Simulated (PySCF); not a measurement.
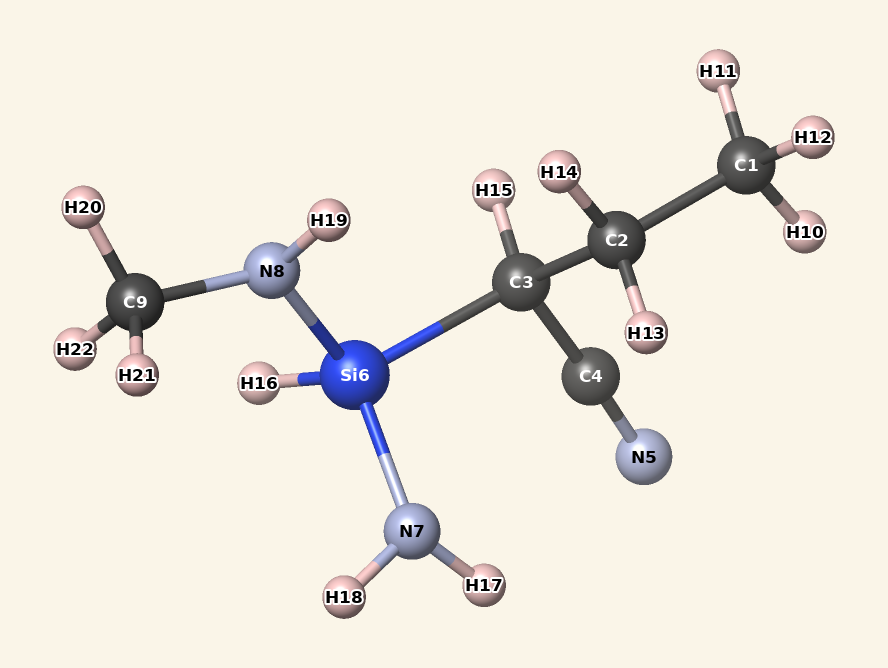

Computed geometry: GFN2-xTB optimisation. No frequency run is at hand to confirm it as a minimum. Electric field gradients from the ground-state density, PBE0/pcSseg-1 (PySCF 2.14.0), non-relativistic apart from any core potentials.

Give the largest field-gradient component, the quadrupole coupling constant and the asymmetry for 14N at N5 (Q = 20.44 mb), 14N at N7 (Q = 20.44 mb), 14N at N8 (Q = 20.44 mb), 2H at H10 (Q = 2.86 mb), 2H at H11 (Q = 2.86 mb), 2H at H12 (Q = 2.86 mb), 2H at H13 (Q = 2.86 mb).

```json
{"atom": "N5", "V_zz (a.u.)": "−0.926", "e²qQ/h (MHz)": "−4.45", "η": "0.13"}
{"atom": "N7", "V_zz (a.u.)": "−0.907", "e²qQ/h (MHz)": "−4.36", "η": "0.35"}
{"atom": "N8", "V_zz (a.u.)": "−1.038", "e²qQ/h (MHz)": "−4.99", "η": "0.39"}
{"atom": "H10", "V_zz (a.u.)": "0.308", "e²qQ/h (MHz)": "0.207", "η": "0.03"}
{"atom": "H11", "V_zz (a.u.)": "0.312", "e²qQ/h (MHz)": "0.210", "η": "0.03"}
{"atom": "H12", "V_zz (a.u.)": "0.315", "e²qQ/h (MHz)": "0.212", "η": "0.02"}
{"atom": "H13", "V_zz (a.u.)": "0.299", "e²qQ/h (MHz)": "0.201", "η": "0.03"}
```

The geometry is semi-empirical. Around Si such bond lengths and angles can be off by a tenth of an ångström or more and by several degrees, and values that hang on the shape move with them.

Timing: the PBE0/pcSseg-1 NMR shielding run behind this (22 atoms in its input) took 91 s (wall time) on one thread of Arm Neoverse N1, with a peak memory of 1.1 GiB. The host was shared, so the time is rough.
